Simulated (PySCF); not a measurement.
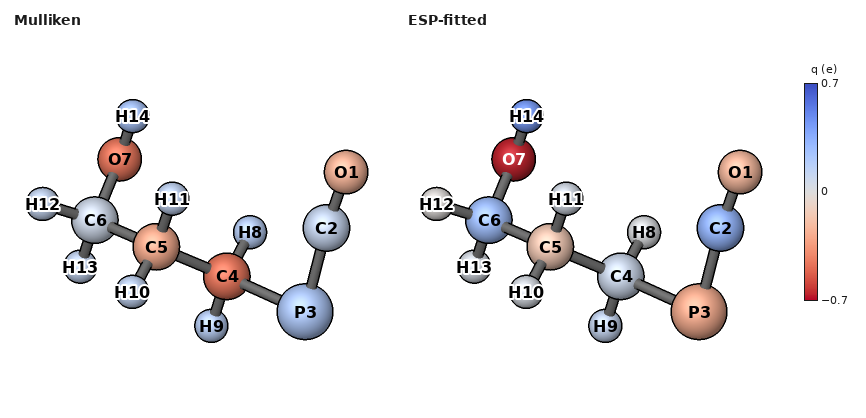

Atomic charges of one calculation by 2 schemes, on one colour scale. The computed structure is the end point of a GFN2-xTB optimisation. No frequency run is at hand to confirm it as a minimum. Level of theory: PBE0/pcSseg-1 (PySCF 2.14.0).

Question. On which atom do the schemes disagree most?

Answer. On C4 (from −0.46 to 0.08 e).

List the charges (e), one line for each set of equivalent atoms.

```
atom  Mulliken  ESP-fitted
  O1     −0.24       −0.22
  C2      0.11        0.31
  P3      0.21       −0.27
  C4     −0.46        0.08
  C5     −0.27       −0.15
  C6      0.07        0.26
  O7     −0.46       −0.66
  H8      0.17        0.01
  H9      0.16        0.11
 H10      0.13        0.03
 H11      0.13        0.05
 H12      0.11       −0.01
 H13      0.12        0.03
 H14      0.23        0.43
```

The geometry is semi-empirical. Around P such bond lengths and angles can be off by a tenth of an ångström or more and by several degrees, and values that hang on the shape move with them.

Run time: the PBE0/pcSseg-1 NMR shielding run behind this (14 atoms in its input) took 17 s on one thread of Arm Neoverse V2, with a peak memory of 0.73 GiB. The host was shared with other jobs.
